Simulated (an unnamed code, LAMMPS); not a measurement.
# A ladder of settings on amorphous Al2O3 (155 atoms), part 3 of 3

One fixed geometry of amorphous Al2O3 (155 atoms) is solved on a ladder of settings. A setting counts as converged where the r.m.s. difference of forces stays under 1 % of the r.m.s. force.

unnamed code; Kohn-Sham DFT, PBE, PAW (set soft_2), plane waves.

The cell: 62 Al and 93 O. The quench rate of 20 K/ps is orders of magnitude faster than experiment. The network of bonds at the start is that of the classical potential that made the cell. Only the Γ point is sampled in the main run, in a cell whose shortest periodic width is 12 Å.

So far. Step 7 (Functional HSE06): Forces differ from the reference by 94 meV/Å r.m.s., 22 % of their size; the pressure by -5.2 GPa and the gap by +1.6 eV. It took 3.7 min and 16 cycles; the reference's time can't be set against it, since the two runs asked for unlike analyses. Step 8 (Another try, on a changed input): The change made on purpose: crystal.atoms[86].position = [0.49239741, 0.2876, 0.02209].

## (9) The ladder side by side

Each row is set against the plane-wave reference (Kohn-Sham DFT, PBE, PAW (set soft_2), plane waves; r.m.s. force component 0.431 eV/Å). Energies are set beside the reference only for runs with its functional, potentials and electron count. The program adds a Pulay correction for the finite basis to its stress, so pressure follows the cutoff otherwise than in a code without one. Times are for 4 threads of AMD EPYC 9B45 (Zen 5), shared host. The reference's time includes ELF and grids, which some other runs skip.

```csv
run,"Δ force, r.m.s. (meV/Å)",share of r.m.s. force (%),Δ energy (meV/atom),Δ pressure (GPa),Δ gap (eV),cycles,time,host memory (GiB)
reference,-,-,-,-,-,9,15 s,2.8
k-mesh 2×2×2,1.38,0.319,-0.423,0.0074,-0.0022,9,2.3 min,7.3
dispersion D4,15.5,3.61,-,-2.76,0,9,16 s,2.7
cutoff 600 eV,0.651,0.151,-3.52,0.0037,7.0e-4,9,21 s,4.2
functional HSE06,93.9,21.8,-,-5.15,1.64,16,3.7 min,7.2
```

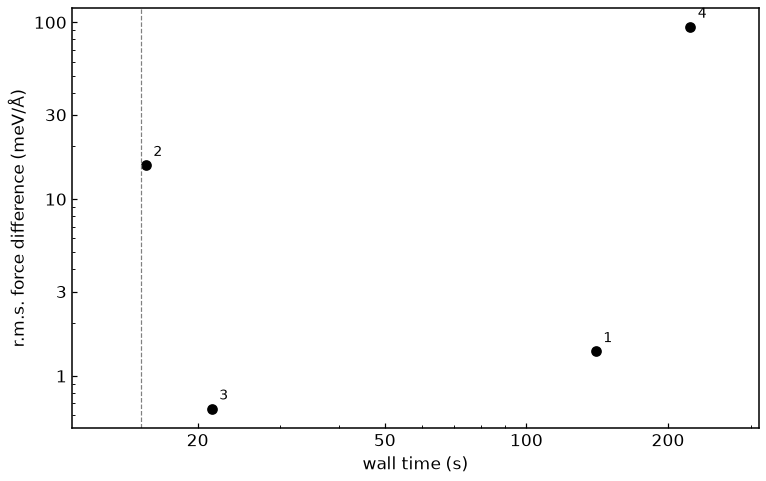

Force difference from the reference against wall time; the dashed line marks the reference's time. Points: 1 k-mesh 2×2×2; 2 dispersion D4; 3 cutoff 600 eV; 4 functional HSE06.

## (10) The reference in detail

With the settings judged, the reference run is read for its physics.

Neighbours are counted within 2.23 Å (O-Al).

Length of the force by element and coordination:

```
element  coordination  atoms  mean length of the force (eV/Å)  spread  least   most
     Al           all     62                            0.529   0.273  0.106   1.24
     Al             4     52                            0.508   0.254  0.131   1.24
     Al             5     10                            0.638   0.335  0.106   1.16
      O           all     93                            0.757   0.344  0.159   1.74
      O             2     23                            0.946   0.350  0.345   1.74
      O             3     68                            0.697   0.320  0.159   1.67
      O             4      2                            0.600   0.245  0.354  0.845
```

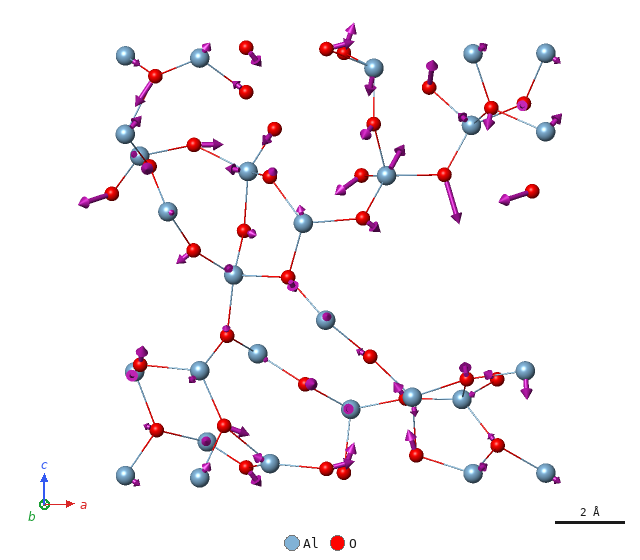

Forces as arrows; the longest in the cell is 1.74 eV/Å. Drawn is a slice 4 Å thick, seen along the normal of the ac plane. Bonds to atoms that aren't drawn are left out.

Löwdin charges by element and coordination (they lack the spilled electrons, 0.041 e an atom on average):

```csv
element,coordination,atoms,mean charge (e),spread,least,most
Al,all,62,1.38,0.0266,1.30,1.44
Al,4,52,1.38,0.0204,1.33,1.44
Al,5,10,1.34,0.0211,1.30,1.37
O,all,93,-0.850,0.0185,-0.894,-0.796
O,2,23,-0.873,0.0154,-0.894,-0.844
O,3,68,-0.843,0.0112,-0.863,-0.796
O,4,2,-0.816,0.002,-0.818,-0.814
```

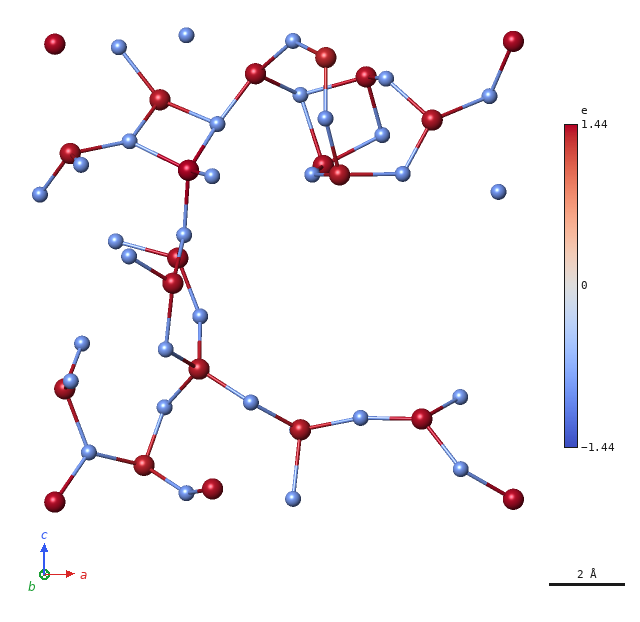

Atoms coloured by Löwdin charge. Drawn is a slice 4 Å thick, seen along the normal of the ac plane. Bonds to atoms that aren't drawn are left out.

Density of states as counts of states in windows of 1 eV (from the Fermi level), total and the larger projections:

```csv
from (eV),to (eV),total,O p,Al p,Al s
-10,-9,0.0,0.0,0.0,0.0
-9,-8,1.1,0.8,0.1,0.2
-8,-7,49.6,37.5,3.4,7.5
-7,-6,57.5,44.4,6.5,5.0
-6,-5,82.2,66.7,10.1,3.1
-5,-4,93.4,80.7,9.1,1.6
-4,-3,99.7,90.9,5.8,0.7
-3,-2,96.0,90.3,3.3,0.4
-2,-1,65.2,61.9,2.0,0.1
-1,0,11.8,11.2,0.4,0.0
0,1,1.5,1.4,0.1,0.0
1,2,0.0,0.0,0.0,0.0
2,3,2.0,0.0,0.1,1.2
3,4,0.1,0.0,0.0,0.0
4,5,12.1,1.6,4.2,3.1
```

With fixed occupations the program's Fermi level is the highest filled level; weight inside the gap is the broadening of levels at its edges.

Between -21 and -10 eV lie 186 more states.

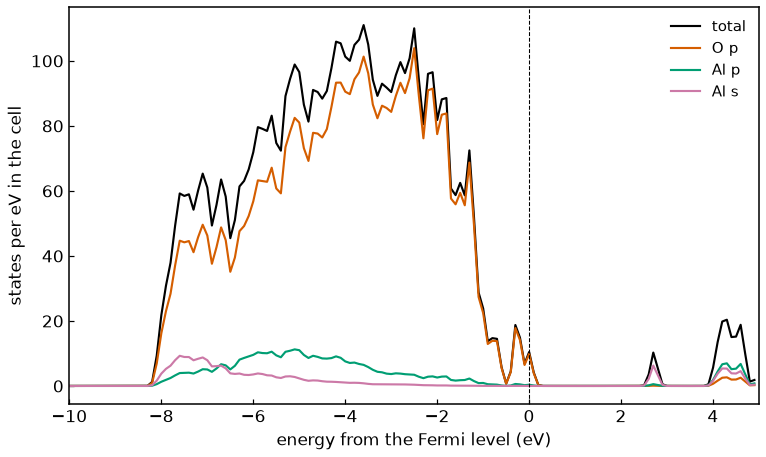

Total and projected density of states, with the broadening of the input.

The levels nearest the highest filled one (over half full), pooled over k-points and spins:

| level less the highest filled one (eV) | occupation |
| --- | --- |
| -0.974 | 2 |
| -0.799 | 2 |
| -0.683 | 2 |
| -0.268 | 2 |
| -0.254 | 2 |
| 0 | 2 |
| 2.72 | 0 |
| 4.09 | 0 |
| 4.23 | 0 |
| 4.28 | 0 |
| 4.42 | 0 |
| 4.57 | 0 |

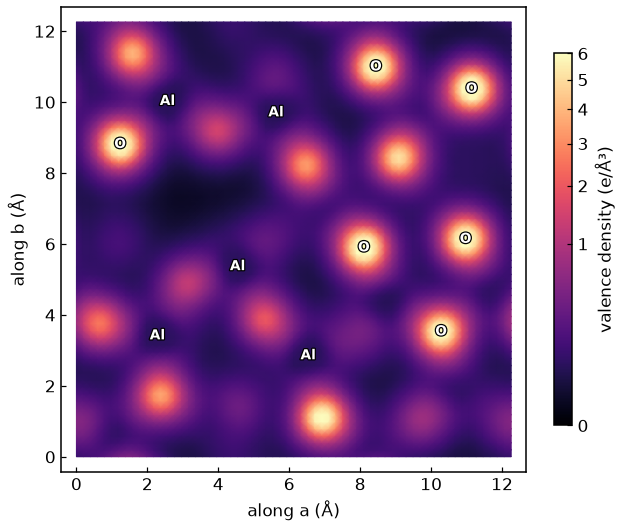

Valence density in the ab plane at fractional z = 0.007, with atoms of Al and O within 0.2 Å of it. It is the smooth field of the valence electrons, not physical close to the nuclei. The map starts off the cell's origin, so that atoms lie inside it. The colour scale is stretched toward low values.

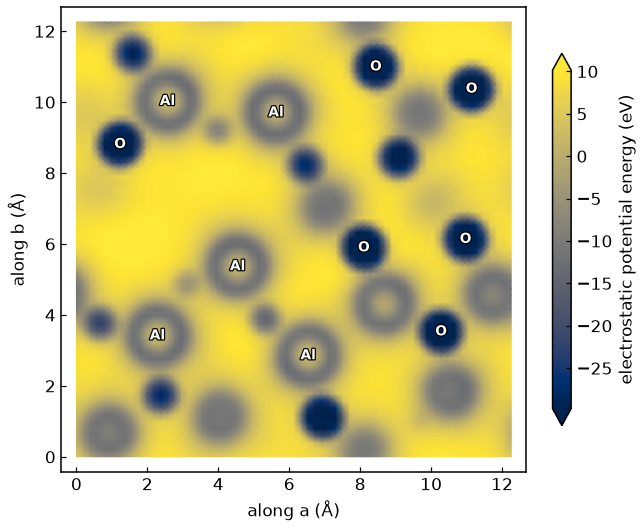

Electrostatic potential energy in the ab plane at fractional z = 0.007, with atoms of Al and O within 0.2 Å of it. With pseudopotentials it is smooth inside the atoms' cores, unlike the true potential. The map starts off the cell's origin, so that atoms lie inside it.

Mean Löwdin charges: Al +1.38, O -0.85 e (they miss 0.85 % of the electrons, so they add up to more than the cell's charge). The largest share in the top eV of filled states is O p (96 % of the projected weight), and in the lowest eV of empty states Al s (63 % of the projected weight).

## (11) Local order

Bonds and neighbours are counted at the geometry of the runs.

Density 2.85 g/cm³, 11.89 Å³ an atom.

g(r), total and by pair (bins of 0.2 Å):

```
r (Å)  total   O-O  O-Al  Al-Al
 1.60   0.56  0.00  1.18   0.00
 1.80   3.96  0.00  8.25   0.00
 2.00   0.36  0.00  0.75   0.00
 2.20   0.05  0.00  0.10   0.00
 2.40   0.15  0.28  0.09   0.00
 2.60   0.79  1.83  0.21   0.22
 2.80   1.62  3.58  0.32   1.13
 3.00   1.68  2.65  0.43   3.24
 3.20   1.23  0.96  0.78   3.15
 3.40   0.88  0.62  0.91   1.40
 3.60   0.93  0.56  1.37   0.41
 3.80   0.89  0.46  1.35   0.50
 4.00   0.92  0.50  1.33   0.64
 4.20   1.11  0.48  1.69   0.84
 4.40   1.06  0.74  1.45   0.61
 4.60   1.08  0.96  1.25   0.92
 4.80   0.91  1.24  0.67   0.90
 5.00   0.91  1.45  0.49   0.95
 5.20   1.04  1.48  0.65   1.22
 5.40   1.07  1.46  0.73   1.20
 5.60   1.00  1.14  0.75   1.40
 5.80   1.06  0.98  1.06   1.28
 6.00   0.96  0.72  1.15   0.94
```

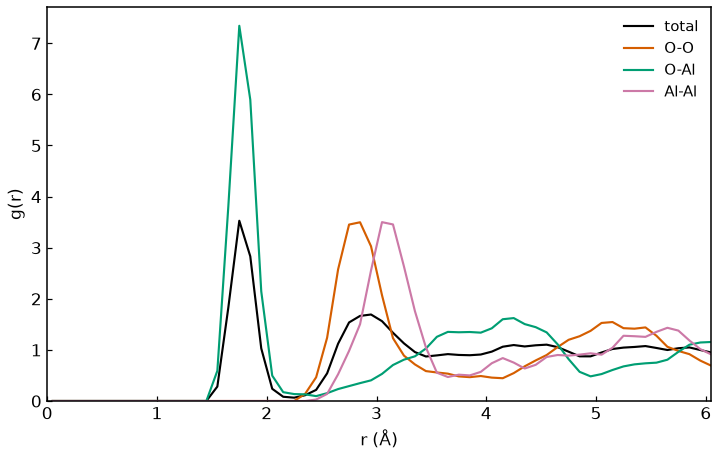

Pair distribution functions, lightly smoothed.

Bonds by pair of elements; cutoffs follow the first minimum of g(r), held within bounds set by covalent radii, and pairs that aren't listed don't count as bonded:

| pair A-B | cutoff (Å) | bonds | mean length (Å) | spread (Å) | shortest (Å) | B about A | A about B |
| --- | --- | --- | --- | --- | --- | --- | --- |
| O-Al | 2.23 | 258 | 1.79 | 0.085 | 1.64 | 2.77 | 4.16 |

How many atoms have how many bonded neighbours:

```
element  mean   2   3   4   5
     Al  4.16   0   0  52  10
      O  2.77  23  68   2   0
```

Oxygen atoms by the number of network formers (Si, P, Ge, B, Al, As, Ga) bound to them:

```csv
network formers bound to O,O atoms,per cent
0,0,0
1,0,0
2,23,24.7
3,68,73.1
4,2,2.2
```

Network units: each former by its oxygen neighbours and how many of them bridge to another former:

```
former  O neighbours  bridging O  atoms
    Al             4           4     52
    Al             5           5     10
```

Rings of the network by King's shortest-path rule, up to 12 atoms, one path for each pair of neighbours; H, halogens, alkali and alkaline-earth atoms are left out, and the last column divides by all other atoms, bonded or not:

| ring size (atoms) | rings | per network atom |
| --- | --- | --- |
| 4 | 15 | 0.097 |
| 6 | 55 | 0.355 |
| 8 | 92 | 0.594 |
| 10 | 42 | 0.271 |
| 12 | 11 | 0.071 |

First main peaks of g(r), for some of the pairs, lie near 2.8 Å (O-O), 1.8 Å (O-Al) and 3.1 Å (Al-Al). Counting bonds as in the table, 84 % of Al atoms have 4 and 73 % of O atoms have 3 bonded neighbours. 25 % of the oxygens bridge two formers (Al) and 0 % are non-bridging; 73 % join three; 2 % join four. The commonest Al unit has 4 oxygens, 4 of them shared with other formers (52 of 62 atoms). Rings of 8 atoms are the most common (43 % of those counted); sizes run from 4 to 12, where the search stops.

A closer look about O67, which has 2 bonded neighbours where the commonest count for O is 3: 18 atoms, nearest first, numbered in the order of the input, with positions taken from that point.

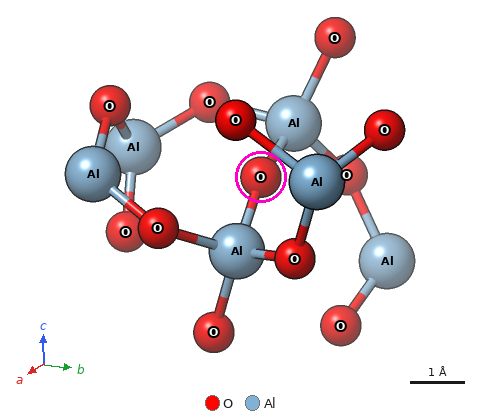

The atoms of the table, within 3.5 Å (arrows a, b, c point along x, y, z); some may hide others; the central atom is ringed.

```
atom      x      y      z  distance (Å)  bonds  Löwdin charge (e)     Fx     Fy  Fz (eV/Å)
 O67   0.00   0.00   0.00          0.00      2              -0.88   0.15   0.06       0.34
Al46  -1.58  -0.13   0.57          1.68      4               1.39   0.24  -0.01      -0.23
 Al4   1.33   0.16  -1.04          1.70      4               1.38  -0.41  -0.57      -0.29
 O83  -1.66  -1.95   0.74          2.67      3              -0.86   0.11   0.92      -0.12
O155   1.96   1.74  -0.80          2.74      3              -0.84   0.31   1.03       0.18
O154  -2.67   0.39  -0.71          2.80      3              -0.85  -0.34  -0.17       0.03
Al30  -0.28  -2.88   0.15          2.89      4               1.40  -0.34  -0.32       0.17
O116   2.79  -0.71  -0.26          2.89      4              -0.82   0.35   0.77      -0.04
 O85   0.64  -2.57  -1.21          2.92      2              -0.87   0.82  -0.12      -0.21
 O75   1.21  -0.46  -2.77          3.06      3              -0.84   0.46   0.38       0.02
O147  -2.19   0.49   2.17          3.12      3              -0.83  -0.16   0.06       0.23
O110   1.00  -2.64   1.39          3.14      3              -0.85  -0.28  -0.16       0.05
O137   2.52   0.88   2.00          3.34      3              -0.82  -0.59   0.31      -0.10
Al15   2.46  -2.26   0.52          3.38      4               1.39  -0.10   0.03       0.12
O119  -0.97   1.08  -3.10          3.42      2              -0.88   0.31   0.68       0.07
Al37   2.27   2.44   0.90          3.46      5               1.35   0.42   0.26       0.43
Al12  -2.36   1.36  -2.21          3.50      4               1.40   0.05  -0.16       0.07
 O65   0.74   3.09   1.54          3.53      3              -0.85  -0.14  -0.37      -0.60
```

The column of bonds counts only the pairs O-Al within 2.23 Å; other neighbours, such as metal atoms beside each other in a compound, aren't counted, and periodic images can show an atom twice.

## (12) Results

- free energy per atom: -556.7907 eV/atom
- pressure: 6.083 GPa
- r.m.s. force component: 0.4307 eV/Å
- gap (highest filled to lowest empty level): 2.717 eV
- wall time of the 6 DFT runs: 7.9 min

What this shows: Tightening the reference moves its forces by 0.15 % with a cutoff of 600 eV and 0.32 % with the k-mesh 2×2×2, within the tolerance. Among the changes of functional, dispersion, potentials or spin set against this reference, functional HSE06 moves the forces most, by 94 meV/Å r.m.s. (22 %). The gap changes by +1.64 eV with HSE06.

Filled and empty levels are parted by 2.72 eV (at Γ alone); a semilocal functional tends to put such gaps too low. In a disordered cell it changes from sample to sample, and tail or defect levels can set it. Counting bonds as in the table, 84 % of Al atoms have 4 and 73 % of O atoms have 3 bonded neighbours. 25 % of the oxygens bridge two formers (Al) and 0 % are non-bridging; 73 % join three; 2 % join four.

What to keep in mind: The geometry was minimised with a classical potential after classical dynamics and isn't relaxed at this level: its force components are 0.43 eV/Å r.m.s. The stress is far from hydrostatic: its diagonal is 7.7, 6.0, 4.5 GPa, compression counted positive. The pressure of 6.1 GPa belongs to a cell and atoms that aren't relaxed at this level.

Against the measurements quoted at the start:

```csv
quantity,measured,this cell,difference,method of the measurement
number of O about Al,4.73,4.16,-12.0 %,27Al MAS NMR
```

The cell differs from the measured neighbour counts by up to 12.0 %. The network comes from the model that made the cell; DFT did not move the atoms, so distances and counts test that model. Our coordination numbers hang on a cutoff, and experiments count neighbours in their own ways.

[Logs are printed without paths, hosts, clocks, repeated set-up lines and the standing remarks that a program may print on its own settings, such as how far it seeks lower states.]

[Hosts, paths, dates, database ids (printed as entryN), source tags and the programs' standing remarks are cut or masked in the printed files.]
